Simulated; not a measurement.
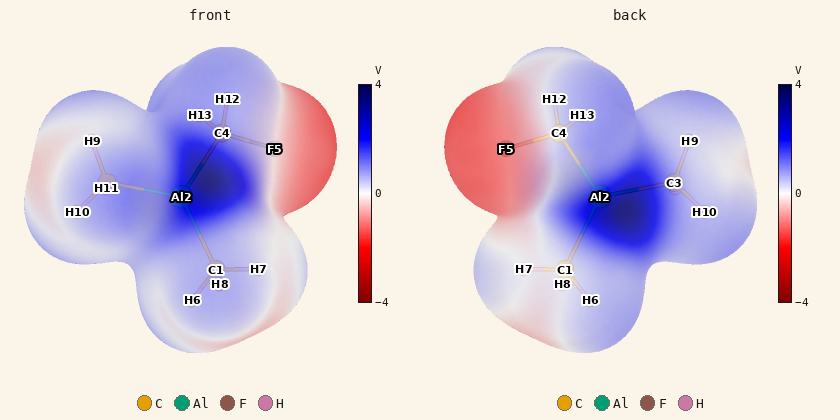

Figure 1: C3H8AlF (SMILES [CH3][Al]([CH3])[CH2]F). The electrostatic potential painted on the density surface at 0.002 e/bohr³, seen from the front and from behind; the colour scale runs from red (negative) to blue (positive).

Geometry: PBE0-D4/def2-TZVP.

The calculation used an electronic-structure code, RKS PBE0-D4/def2-TZVPP.

Input file:

```
crystal:
  periodic: [false, false, false]
  atoms:
    - {symbol: C, position_ang: [-1.806333, -0.350410, -0.690054]}
    - {symbol: Al, position_ang: [-0.013972, -0.041048, 0.011390]}
    - {symbol: C, position_ang: [1.019674, -1.440073, 0.905630]}
    - {symbol: C, position_ang: [0.828202, 1.749762, -0.179821]}
    - {symbol: F, position_ang: [-0.007899, 2.654695, -0.850622]}
    - {symbol: H, position_ang: [-2.494411, -0.657741, 0.104914]}
    - {symbol: H, position_ang: [-2.219636, 0.541055, -1.166976]}
    - {symbol: H, position_ang: [-1.808795, -1.160327, -1.427489]}
    - {symbol: H, position_ang: [1.963755, -1.082452, 1.324591]}
    - {symbol: H, position_ang: [0.446321, -1.898231, 1.718493]}
    - {symbol: H, position_ang: [1.257726, -2.250167, 0.206863]}
    - {symbol: H, position_ang: [1.775660, 1.705294, -0.734706]}
    - {symbol: H, position_ang: [1.080206, 2.195144, 0.792685]}
basis:
  gaussian: {orbitals: def2-TZVPP}
hamiltonian: {xc: pbe0, dispersion: d4}
output: {orbitals: {seedname: orbitals}}
```

Run with:

```sh
dft run in.yaml --threads 4 --pin off --events-out ev --progress --plain --max-ram 10444MiB
```

Where is the surface potential most negative and most positive?

The most negative region (about −1.3 V) lies over F5, the most positive (about +3.5 V) over Al2.

Time and hardware: the PBE0-D4/def2-TZVPP single point behind this (13 atoms in its input) took 2.6 s of wall time on 4 threads of Arm Neoverse V2. The host was shared with other jobs. The program was a development build.
